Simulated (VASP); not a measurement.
# Te: structure and properties in VASP, part 2 of 7

What structure and properties does r2SCAN + rVV10 give Te, and how near are they to the measured ones? The start is a cell from a database of measured crystal structures.

VASP 6.6.1, plane waves and PAW; the level of theory is named at each step.

So far, gap on the k-mesh (eV): step 2 (full relaxation (r2SCAN + rVV10)) 0.336. The relaxed cell has a = 4.483, c = 5.945 Å (conventional setting).

### Step 3. Second relaxation

Level of this step: r2SCAN with rVV10; plane waves and PAW (Te) (VASP).

A relaxation keeps the plane waves of the cell it began with, so it is repeated from the new cell, on a basis made for it.

INCAR reads:

```
SYSTEM = Te
PREC = Accurate
ENCUT = 400
EDIFF = 1E-06
NELM = 100
ISMEAR = 0
SIGMA = 0.05
LREAL = .FALSE.
ALGO = Normal
METAGGA = R2SCAN
LUSE_VDW = .TRUE.
IVDW_NL = 2
BPARAM = 11.95
CPARAM = 0.0093
LASPH = .TRUE.
NBANDS = 15
LORBIT = 11
LWAVE = .FALSE.
LCHARG = .FALSE.
KPAR = 2
IBRION = 2
NSW = 60
ISIF = 3
EDIFFG = -0.01
```

POSCAR reads:

```
Te
1.0
    4.4833029524      0.0000000000      0.0000000000
   -2.2416514762      3.8826542496      0.0000000000
    0.0000000000      0.0000000000      5.9449296644
Te
3
Direct
    0.2646617998      0.0000000000      0.3333333333
    0.0000000000      0.2646617998      0.6666666667
    0.7353382002      0.7353382002      0.0000000000
```

KPOINTS reads:

```
Automatic mesh
0
Gamma
6 6 4
0 0 0
```

Potentials, in the order of the species: Te (PBE family, release 64).

Started as:

```sh
mpirun -np 2 vasp_std
```

What it wrote:

```text
[banner, memory and clock lines left out]
running    2 mpi-ranks, on    1 nodes
 distrk:  each k-point on    1 cores,    2 groups
 distr:  one band on    1 cores,    1 groups

 POSCAR found type information on POSCAR Te
 POSCAR found :  1 types and       3 ions
 [... a notice as in an earlier step ...]

 [... a notice as in an earlier step ...]

 LDA part: xc-table for (None), standard interpolation
 POSCAR, INCAR and KPOINTS ok, starting setup
 FFT: planning ... GRIDC
 FFT: planning ... GRID_SOFT
 FFT: planning ... GRID
 WAVECAR not read
 entering main loop
       N       E                     dE             d eps       ncg     rms          rms(c)
Total rVV10 correction in eV:      0.4842237    27.8910393
Total rVV10 correction in eV:      0.4842237    27.8910393
DAV:   1    -0.859190670753E+00   -0.85919E+00   -0.58069E+03   720   0.803E+02
DAV:   2    -0.745395678907E+02   -0.73680E+02   -0.70321E+02   995   0.132E+02
DAV:   3    -0.787627256984E+02   -0.42232E+01   -0.42098E+01   846   0.367E+01
DAV:   4    -0.788235535070E+02   -0.60828E-01   -0.60823E-01  1048   0.532E+00
DAV:   5    -0.788243159318E+02   -0.76242E-03   -0.76242E-03   888   0.510E-01    0.994E+00
Total rVV10 correction in eV:      0.4823080    27.8910391
Total rVV10 correction in eV:      0.4823080    27.8910391
DAV:   6    -0.757168027007E+02    0.31075E+01   -0.49888E-01   741   0.509E+00    0.736E+00
Total rVV10 correction in eV:      0.4924048    27.8910391
Total rVV10 correction in eV:      0.4924048    27.8910391
DAV:   7    -0.757392975662E+02   -0.22495E-01   -0.94249E-02   937   0.210E+00    0.249E+00
Total rVV10 correction in eV:      0.4894662    27.8910391
Total rVV10 correction in eV:      0.4894662    27.8910391
DAV:   8    -0.757361195439E+02    0.31780E-02   -0.15820E-02   811   0.770E-01    0.157E-01
Total rVV10 correction in eV:      0.4896902    27.8910391
Total rVV10 correction in eV:      0.4896902    27.8910391
DAV:   9    -0.757362207584E+02   -0.10121E-03   -0.68073E-04  1010   0.159E-01    0.102E-01
Total rVV10 correction in eV:      0.4903013    27.8910391
Total rVV10 correction in eV:      0.4903013    27.8910391
DAV:  10    -0.757363851824E+02   -0.16442E-03   -0.16410E-04   839   0.961E-02    0.386E-02
Total rVV10 correction in eV:      0.4905986    27.8910391
Total rVV10 correction in eV:      0.4905986    27.8910391
DAV:  11    -0.757364115906E+02   -0.26408E-04   -0.49292E-05   909   0.503E-02    0.201E-02
Total rVV10 correction in eV:      0.4906003    27.8910391
Total rVV10 correction in eV:      0.4906003    27.8910391
DAV:  12    -0.757364113623E+02    0.22829E-06   -0.45478E-06   867   0.135E-02
Total rVV10 correction in eV:      0.4906087    27.8910391
Total rVV10 correction in eV:      0.4906087    27.8910391
Total rVV10 correction in eV:      0.4906080    27.8910391
Total rVV10 correction in eV:      0.4906080    27.8910391
   1 F= -.75736411E+02 E0= -.75736411E+02  d E =-.757364E+02
 curvature:   0.00 expect dE= 0.000E+00 dE for cont linesearch  0.000E+00
 trial: gam= 0.00000 g(F)=  0.177E-05 g(S)=  0.198E-04 ort = 0.000E+00 (trialstep = 0.100E+01)
 search vector abs. value=  0.216E-04
 reached required accuracy - stopping structural energy minimisation
```

The job ended after 50 s (2 MPI ranks of Intel Xeon 6975P-C (Granite Rapids), shared host; peak memory 0.65 GiB; 99 s of CPU time).

Parts of OUTCAR (step 3):

```text
  LATTYP: Found a hexagonal cell.
 ALAT       =     4.4833029524
 C/A-ratio  =     1.3260156022

 Found     24 irreducible k-points:

   ENCUT  =  400.0 eV  29.40 Ry    5.42 a.u.   7.31  7.31  9.69*2*pi/ulx,y,z

   NELECT =      18.0000    total number of electrons

 E-fermi :   5.7444

 k-point     1 :       0.0000    0.0000    0.0000
  band No.  band energies     occupation
    ...
      5       2.7110      2.00000
      6       2.7110      2.00000
      7       3.8688      2.00000
      8       3.8688      2.00000
      9       4.7538      2.00000
     10       6.7127      0.00000
     11       6.7127      0.00000
     12       7.3612      0.00000
     13      10.8924      0.00000
     14      10.8924      0.00000
    ...

 k-point     2 :       0.1667    0.0000    0.0000
  band No.  band energies     occupation
    ...
      5       2.0007      2.00000
      6       2.3568      2.00000
      7       4.2719      2.00000
      8       4.6052      2.00000
      9       4.7622      2.00000
     10       6.5732      0.00000
     11       6.6650      0.00000
     12       7.2463      0.00000
     13      10.3337      0.00000
     14      10.9290      0.00000
    ...

  Total       -0.0201505     -0.0201505     -0.0205354      0.0000000      0.0000000      0.0000000
  in kB       -0.3119766     -0.3119766     -0.3179359      0.0000000      0.0000000      0.0000000
  external PRESSURE =      -0.3139630 kB  Pullay stress =       0.0000000 kB

  energy-cutoff  :      400.00
  volume of cell :      103.48
      direct lattice vectors                 reciprocal lattice vectors
     4.483302952  0.000000000  0.000000000     0.223049839  0.128777884  0.000000000
    -2.241651476  3.882654250  0.000000000     0.000000000  0.257555769  0.000000000
     0.000000000  0.000000000  5.944929664     0.000000000  0.000000000  0.168210569

 POSITION                                       TOTAL-FORCE (eV/Angst)
 -----------------------------------------------------------------------------------
      1.18656      0.00000      1.98164        -0.003499      0.000000      0.000000
     -0.59328      1.02759      3.96329         0.001750     -0.003030     -0.000000
      1.64837      2.85506      0.00000         0.001750      0.003030      0.000000
 -----------------------------------------------------------------------------------
    total drift:                                0.000000      0.000000      0.000000

  FREE ENERGIE OF THE ION-ELECTRON SYSTEM (eV)
  ---------------------------------------------------
  free  energy   TOTEN  =       -75.7364113623 eV

  energy  without entropy=      -75.7364113485  energy(sigma->0) =      -75.73641136

[... 6 parts as in an earlier step ...]

[... 7 further parts left out ...]
```

CONTCAR:

```
Te
   1.00000000000000
     4.4833029523999999    0.0000000000000000    0.0000000000000000
    -2.2416514761999999    3.8826542495999998    0.0000000000000000
     0.0000000000000000    0.0000000000000000    5.9449296644000000
  Te
     3
Direct
     0.2646617998000025    0.0000000000000000    0.3333333332999970
     0.0000000000000000    0.2646617998000025    0.6666666667000030
     0.7353382001999975    0.7353382001999975    0.0000000000000000
```

Little changed from the start: no atom moved by 0.005 Å and no cell edge by 0.1 %.

This step gave:

```
free energy (TOTEN)             : -75.7364 eV
pressure                        : -0.03140 GPa
SCF cycles over all ionic steps : 12
gap on the k-mesh               : 0.3360 eV
least direct gap on the k-mesh  : 0.3360 eV
```

It ends with a largest force of 0.003 eV/Å and a pressure of -0.03 GPa. The volume moved by under 0.01 %: the run met its threshold at the first step.

### Step 4. Density, ELF and potential (r2SCAN + rVV10)

A single point on the relaxed cell gives a clean self-consistent state, with density, ELF and potential written out.

Edit INCAR of step 3 so:

```diff
@@ -18,7 +18,5 @@
 LWAVE = .FALSE.
-LCHARG = .FALSE.
-KPAR = 2
-IBRION = 2
-NSW = 60
-ISIF = 3
-EDIFFG = -0.01
+LCHARG = .TRUE.
+ISIF = 2
+LELF = .TRUE.
+LVHAR = .TRUE.
```

POSCAR is that of step 3.

KPOINTS is that of step 3.

Started as:

```sh
mpirun -np 2 vasp_std
```

What it wrote:

```text
[banner, memory and clock lines left out]
running    2 mpi-ranks, on    1 nodes
 distrk:  each k-point on    2 cores,    1 groups
 distr:  one band on    1 cores,    2 groups

 POSCAR found type information on POSCAR Te
 POSCAR found :  1 types and       3 ions
 [... a notice as in an earlier step ...]

 [... a notice as in an earlier step ...]

 LDA part: xc-table for (None), standard interpolation
|                                                                             |
|           W    W    AA    RRRRR   N    N  II  N    N   GGGG   !!!           |
|           W    W   A  A   R    R  NN   N  II  NN   N  G    G  !!!           |
|           W    W  A    A  R    R  N N  N  II  N N  N  G       !!!           |
|           W WW W  AAAAAA  RRRRR   N  N N  II  N  N N  G  GGG   !            |
|           WW  WW  A    A  R   R   N   NN  II  N   NN  G    G                |
|           W    W  A    A  R    R  N    N  II  N    N   GGGG   !!!           |
|                                                                             |
|     The number of bands has been changed from the values supplied in        |
|     The orbitals not found in the WAVECAR file will be initialized with     |
|     random numbers, which is usually adequate. For correlated               |
|     calculations, however, you should redo the groundstate calculation.     |
|     I found NBANDS = 15. Now, NBANDS = 16.                                  |
|                                                                             |

 POSCAR, INCAR and KPOINTS ok, starting setup
 FFT: planning ... GRIDC
 FFT: planning ... GRID_SOFT
 FFT: planning ... GRID
 WAVECAR not read
 entering main loop
       N       E                     dE             d eps       ncg     rms          rms(c)
Total rVV10 correction in eV:      0.4842237    27.8910393
DAV:   1    -0.637065174997E+01   -0.63707E+01   -0.56471E+03   768   0.741E+02
DAV:   2    -0.750096600130E+02   -0.68639E+02   -0.64676E+02  1040   0.126E+02
DAV:   3    -0.787686776917E+02   -0.37590E+01   -0.37474E+01   968   0.331E+01
DAV:   4    -0.788231902350E+02   -0.54513E-01   -0.54510E-01  1112   0.471E+00
DAV:   5    -0.788243036514E+02   -0.11134E-02   -0.11134E-02  1008   0.590E-01    0.995E+00
Total rVV10 correction in eV:      0.4823077    27.8910391
DAV:   6    -0.757167857209E+02    0.31075E+01   -0.47740E-01   816   0.478E+00    0.732E+00
Total rVV10 correction in eV:      0.4922968    27.8910391
DAV:   7    -0.757391894293E+02   -0.22404E-01   -0.88843E-02  1032   0.195E+00    0.236E+00
Total rVV10 correction in eV:      0.4894968    27.8910391
DAV:   8    -0.757361297391E+02    0.30597E-02   -0.14391E-02   872   0.704E-01    0.145E-01
Total rVV10 correction in eV:      0.4897244    27.8910391
DAV:   9    -0.757362295267E+02   -0.99788E-04   -0.65322E-04  1096   0.149E-01    0.949E-02
Total rVV10 correction in eV:      0.4903232    27.8910391
DAV:  10    -0.757363878987E+02   -0.15837E-03   -0.16226E-04   856   0.894E-02    0.345E-02
Total rVV10 correction in eV:      0.4905986    27.8910391
DAV:  11    -0.757364117814E+02   -0.23883E-04   -0.41958E-05  1016   0.438E-02    0.184E-02
Total rVV10 correction in eV:      0.4906019    27.8910391
DAV:  12    -0.757364113761E+02    0.40525E-06   -0.39015E-06   952   0.119E-02
Total rVV10 correction in eV:      0.4906085    27.8910391
Total rVV10 correction in eV:      0.4906087    27.8910391
   1 F= -.75736411E+02 E0= -.75736411E+02  d E =-.138065E-07
```

Wall time 40 s (2 MPI ranks); peak memory 0.47 GiB; 78 s of CPU time.

From OUTCAR (step 4):

```text
 Found     24 irreducible k-points:

   k-points           NKPTS =     24   k-points in BZ     NKDIM =     24   number of bands    NBANDS=     16

   NELECT =      18.0000    total number of electrons

 E-fermi :   5.7444

 k-point     1 :       0.0000    0.0000    0.0000
  band No.  band energies     occupation
    ...
      5       2.7110      2.00000
      6       2.7110      2.00000
      7       3.8688      2.00000
      8       3.8688      2.00000
      9       4.7538      2.00000
     10       6.7128      0.00000
     11       6.7128      0.00000
     12       7.3612      0.00000
     13      10.8924      0.00000
     14      10.8924      0.00000
    ...

 k-point     3 :       0.3333    0.0000    0.0000
  band No.  band energies     occupation
    ...
      5       1.2603      2.00000
      6       1.8837      2.00000
      7       3.1812      2.00000
      8       4.5228      2.00000
      9       4.7074      2.00000
     10       6.6376      0.00000
     11       6.8135      0.00000
     12       8.5399      0.00000
     13       9.3045      0.00000
     14      11.8942      0.00000
    ...

  Total       -0.0202882     -0.0202882     -0.0205256      0.0000000      0.0000000      0.0000000
  in kB       -0.3141092     -0.3141092     -0.3177851      0.0000000      0.0000000      0.0000000
  external PRESSURE =      -0.3153345 kB  Pullay stress =       0.0000000 kB

 POSITION                                       TOTAL-FORCE (eV/Angst)
 -----------------------------------------------------------------------------------
      1.18656      0.00000      1.98164        -0.003495     -0.000000      0.000000
     -0.59328      1.02759      3.96329         0.001747     -0.003027     -0.000000
      1.64837      2.85506      0.00000         0.001747      0.003027     -0.000000
 -----------------------------------------------------------------------------------
    total drift:                                0.000000      0.000000      0.000000

  FREE ENERGIE OF THE ION-ELECTRON SYSTEM (eV)
  ---------------------------------------------------
  free  energy   TOTEN  =       -75.7364113761 eV

  energy  without entropy=      -75.7364113623  energy(sigma->0) =      -75.73641137

[... 11 parts as in an earlier step ...]

[... 3 further parts left out ...]
```

This step gave:

```yaml
scf_cycles: 12
bands: 16
pressure: -0.03153 GPa
gap_on_the_k_mesh: 0.3361 eV
least_direct_gap_on_the_k_mesh: 0.3361 eV
```

Valence electrons inside each PAW sphere by angular momentum. Sphere charges, by row:

```
atom  s (e)  p (e)  d (e)  tot (e)
 Te1  1.435  1.836  0.043    3.314
 Te2  1.435  1.836  0.043    3.314
 Te3  1.435  1.836  0.043    3.314
```

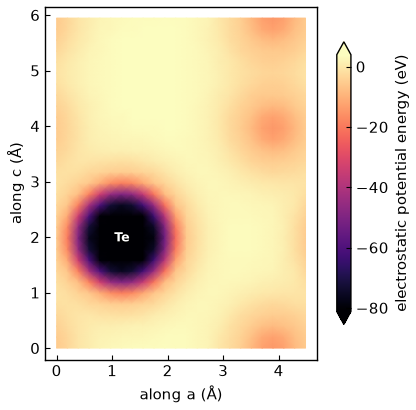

Electrostatic potential energy in the ac plane at fractional y = 0.000, with atoms of Te within 0.2 Å of it. With pseudopotentials it is smooth inside the atoms' cores, unlike the true potential.

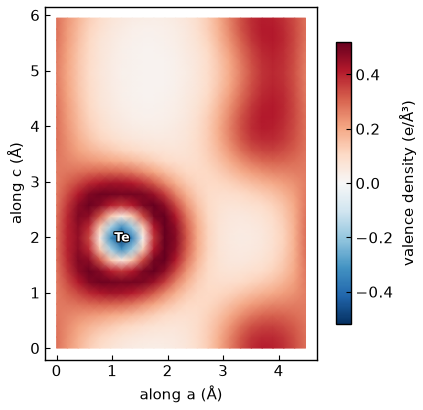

Valence density in the ac plane at fractional y = 0.000, with atoms of Te within 0.2 Å of it. It is the smooth field of the valence electrons, not physical close to the nuclei.

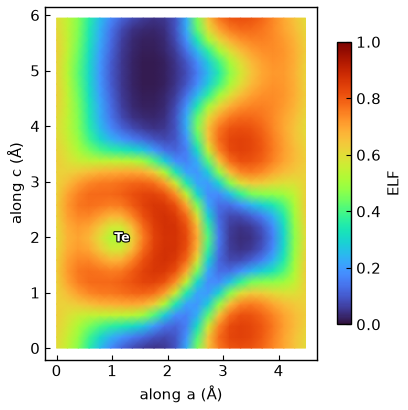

ELF in the ac plane at fractional y = 0.000, with atoms of Te within 0.2 Å of it. It is the smooth field of the valence electrons, not physical close to the nuclei.

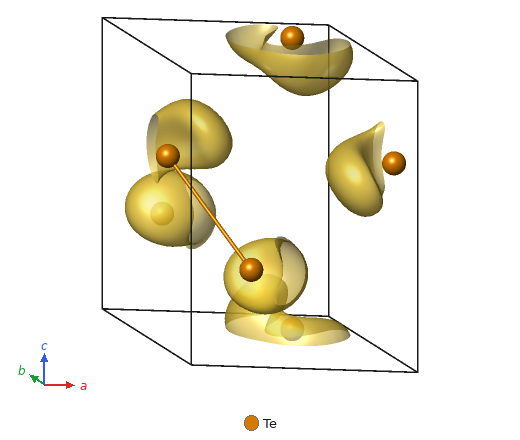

Surface of ELF = 0.85. Bonds to atoms that aren't drawn are left out.

In this run the pressure is -0.03 GPa, small enough to go on.

[end of part 2 of 7]

[Lines on the potential files, build, host, timing and source positions are cut from VASP's logs without a mark.]

[Logs are printed without paths, hosts, clocks, repeated set-up lines and the standing remarks that a program may print on its own settings, such as how far it seeks lower states.]

[Hosts, paths, dates, database ids (printed as entryN), source tags and the programs' standing remarks are cut or masked in the printed files.]

[A measured line is paired with the nearest computed mode of its activity, which favours agreement.]

[In band tables of VASP the shares of atoms and orbitals are scaled to a sum of 1 inside the atoms' spheres.]
